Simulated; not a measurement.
Run report: CH$_{4}$ClGe, frequency calculation

CH$_{4}$ClGe, multiplicity 2, computed with HF/STO-3G, UHF.

The geometry was optimised with HF/STO-3G. Figures and captions count atoms from 1; the log counts them from 0 in places.

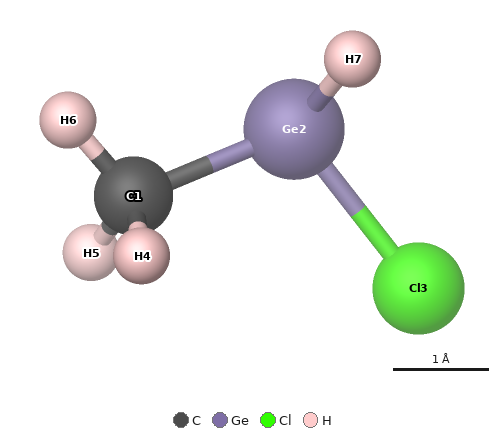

The structure as given in the input (ball-and-stick view, seen at a tilt; atoms are numbered from 1 in the order of the input). Sticks mark near contacts. Bond lengths as drawn: Cl–Ge 2.16 Å, C–Ge 1.90 Å, C–H 1.08 Å and Ge–H 1.44 Å.

## Input file
```yaml
crystal:
  periodic: [false, false, false]
  atoms:
    - {symbol: C, position_ang: [-0.692598, 0.417358, -0.258429]}
    - {symbol: Ge, position_ang: [0.707516, -0.866576, -0.187717]}
    - {symbol: Cl, position_ang: [1.035866, -1.351731, 1.892030]}
    - {symbol: H, position_ang: [-0.442327, 1.305182, 0.309729]}
    - {symbol: H, position_ang: [-1.620005, 0.026982, 0.138492]}
    - {symbol: H, position_ang: [-0.877893, 0.725690, -1.279649]}
    - {symbol: H, position_ang: [1.950642, -0.324907, -0.660156]}
basis:
  gaussian:
    orbitals: STO-3G
magnetization:
  spin_polarized: true
  initial_magnetization: 1
hamiltonian:
  xc: hf
phonons:
  temperatures: {t_min: 298.15, t_max: 298.15, t_step: 1}
```

Run on 1 thread of Intel Xeon (Granite Rapids), 16 GiB of memory available, shared host.

Command:
```bash
dft run molecule.yaml --threads 1 --pin off --max-ram 3480MiB --events-out events.jsonl --progress --plain --runs-dir runs
```

## What the program printed
```
Functional definition: HF
  name "HF"
  exchange = exact_x
  correlation = 0
437 factors; integrals over basis functions are off by at most 1.2e-5 eV
mean field evaluation 1: about -69282.0670 eV, gradient 8.5e0 eV
mean field evaluation 2: about -69282.1102 eV, gradient 8.5e0 eV
mean field evaluation 4: about -69283.1115 eV, gradient 8.0e-1 eV
mean field evaluation 8: about -69283.1274 eV, gradient 5.0e-3 eV
mean field -69283.12738487 eV, -2546.1079696034 hartree, gradient 2.6e-5 eV, S^2 0.751640; 0 other end points of the search recorded, 0 dependent functions left out
the calculation of the forces begins
reference -69283.12738487 eV, -2546.1079696034 hartree; 30, 29 occupied and 6, 7 virtual orbitals, 437 factors
these checks for a lower state are left out or cut short: stability, starts, cluster_reference, orbital_swaps, neighbouring_geometries, increment
437 factors; integrals over basis functions are off by at most 1.2e-5 eV
mean field evaluation 16: about -69283.1272 eV, gradient 1.5e-6 eV
mean field -69283.12718976 eV, -2546.1079624334 hartree, gradient 1.5e-6 eV, S^2 0.751643; 0 other end points of the search recorded, 0 dependent functions left out
[... from here on the field's lines of each further geometry are left out, up to the last ...]
the calculation of the forces begins
reference -69283.12737129 eV, -2546.1079691045 hartree; 30, 29 occupied and 6, 7 virtual orbitals, 437 factors
these checks for a lower state are left out or cut short: stability, starts, cluster_reference, orbital_swaps, neighbouring_geometries, increment
437 factors; integrals over basis functions are off by at most 1.2e-5 eV
mean field -69283.12737038 eV, -2546.1079690712 hartree, gradient 1.5e-6 eV, S^2 0.751640; 0 other end points of the search recorded, 0 dependent functions left out
the calculation of the forces begins
reference -69283.12737038 eV, -2546.1079690712 hartree; 30, 29 occupied and 6, 7 virtual orbitals, 437 factors
Total energy: -69283.12738487 eV, -2546.1079696034 hartree
Atom 0 at    -0.692598     0.417358    -0.258429 Å, force     0.000681     0.000007     0.000024 eV/Å
Atom 1 at     0.707516    -0.866576    -0.187717 Å, force    -0.000066     0.000050    -0.000493 eV/Å
Atom 2 at     1.035866    -1.351731     1.892030 Å, force     0.000133     0.000060     0.000261 eV/Å
Atom 3 at    -0.442327     1.305182     0.309729 Å, force    -0.000086     0.000142     0.000359 eV/Å
Atom 4 at    -1.620005     0.026982     0.138492 Å, force    -0.000007     0.000045    -0.000339 eV/Å
Atom 5 at    -0.877893     0.725690    -1.279649 Å, force    -0.000214    -0.000240     0.000016 eV/Å
Atom 6 at     1.950642    -0.324907    -0.660156 Å, force    -0.000441    -0.000065     0.000173 eV/Å
Dipole moment:    -0.156085     0.103675    -0.678207 e Å
Vibrations: 107.18 194.84 473.73 652.57 675.24 840.86 1015.23 1076.00 1654.56 1835.92 1839.78 2389.19 3566.02 3741.20 3754.32 cm⁻¹, zero-point energy 1.476443 eV
```

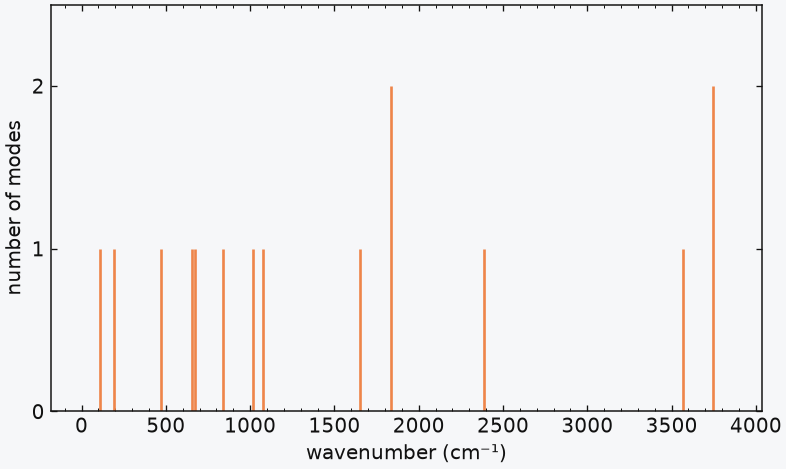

Harmonic vibrational wavenumbers from the force constants; neighbouring modes closer than 17 cm⁻¹ are counted in one stick. 15 modes from 107 to 3754 cm⁻¹, none imaginary.

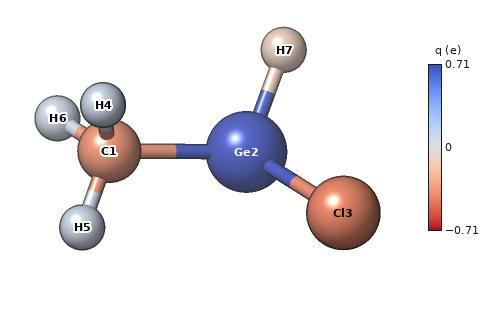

Mulliken charges, as the colour of each atom (ball-and-stick view, seen at a tilt; atoms are numbered from 1 in the order of the input; Mulliken charges depend strongly on the basis). By element: C −0.36, Ge +0.68, Cl −0.40 and H −0.12 to +0.07 e.

## Results in brief

```csv
quantity,value
outcome,converged
total energy,−2546.107970 hartree
basis functions,36
largest force,0.001 eV/Å
⟨S²⟩,0.752
zero-point energy,0.054258 hartree
dipole moment,3.38 D
"wavenumbers, lowest and highest",107 and 3754 cm⁻¹
wall time,19 s
peak memory,0.11 GiB
```
